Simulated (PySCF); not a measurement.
## Br²⁺: atomic calculation

Br²⁺, configuration 1s2 2s2 2p6 3s2 3p6 3d10 4s1 4p3 4d1, multiplicity 6. Computed at this level: unrestricted LDA, ANO-RCC-VTZP, spin-free X2C-1e, Gaussian nucleus (PySCF).

**Key numbers**

| quantity | value |
| --- | --- |
| outcome | converged |
| total energy | −2600.2111 hartree |
| ⟨S²⟩ | 8.751 |
| ⟨L²⟩ | 6.00 |
| SCF iterations | 5 |
| hardware | 1 CPU thread, shared host |

**Notes**

This is not the ground configuration of the species.

**Input**
```python
from pyscf import gto, scf, dft, mp, cc
import basis_set_exchange as bse
mol = gto.M(atom="Br 0 0 0", charge=2, spin=5, symmetry="D2h",
            basis=gto.basis.parse(bse.get_basis("ANO-RCC-VTZP", elements=["Br"], fmt="nwchem")),
            nucmod="G")
mf = dft.UKS(mol, xc="LDA,VWN").sfx2c1e()
mf.irrep_nelec = {'Ag': (6, 5), 'B1g': (2, 1), 'B2g': (1, 1), 'B3g': (1, 1), 'B1u': (3, 2), 'B2u': (3, 2), 'B3u': (3, 2)}
mf.kernel()
```

The script is an equivalent of what the driver set up; the driver started from orbitals of its own, so the log can be shorter than this script's would be, and it computed the properties (radii, ⟨L²⟩, response) afterwards. It held the occupations shell by shell, which the script's counts by irreducible representation don't always enforce.

**The program's output (extracts)**
```
damping factor = 0
level_shift factor = 0
DIIS = <class 'pyscf.scf.diis.CDIIS'>
diis_start_cycle = 1
diis_space = 10
diis_damp = 0
SCF conv_tol = 1e-09
SCF conv_tol_grad = None
number electrons alpha = 19  beta = 14
XC functionals = LDA,VWN
    P. A. M. Dirac.,  Math. Proc. Cambridge Philos. Soc. 26, 376 (1930)
    F. Bloch.,  Z. Phys. 57, 545 (1929)
    S. H. Vosko, L. Wilk, and M. Nusair.,  Can. J. Phys. 58, 1200 (1980)
cycle= 1 E= -2600.20960383711  delta_E= -0.011  |g|= 0.104  |ddm|= 0.0899
cycle= 2 E= -2600.21061678118  delta_E= -0.00101  |g|= 0.0567  |ddm|= 0.0365
cycle= 3 E= -2600.21112724042  delta_E= -0.00051  |g|= 0.00194  |ddm|= 0.016
cycle= 4 E= -2600.21112850081  delta_E= -1.26e-06  |g|= 9.02e-06  |ddm|= 0.00119
cycle= 5 E= -2600.21112850084  delta_E= -3.91e-11  |g|= 5.57e-07  |ddm|= 7.58e-06
converged SCF energy = -2600.21112850084  <S^2> = 8.7505957  2S+1 = 6.0001986
```

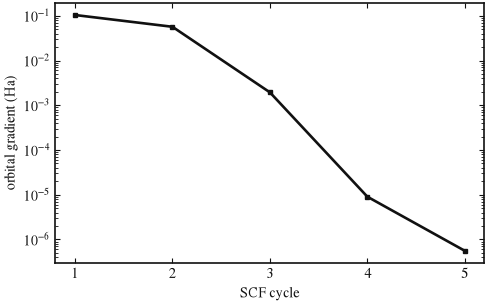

Figure 1. Convergence: orbital gradient against the SCF cycle. The residual falls at every step. It goes from 0.10 to 5.6×10⁻⁷ in 5 steps.

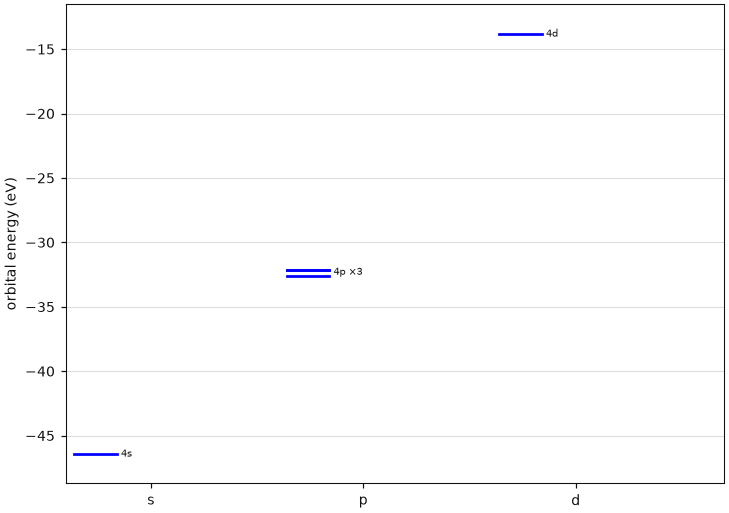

Figure 2. Orbital energies of the mean field, from the top down to −46.4 eV, by angular momentum, α spin at the left of each column and β at the right; ×n counts the orbitals under one label. Empty levels that the record names by l alone aren't drawn. The highest filled orbital is 4d α at −13.8 eV, the lowest empty one s β at −41.3 eV.
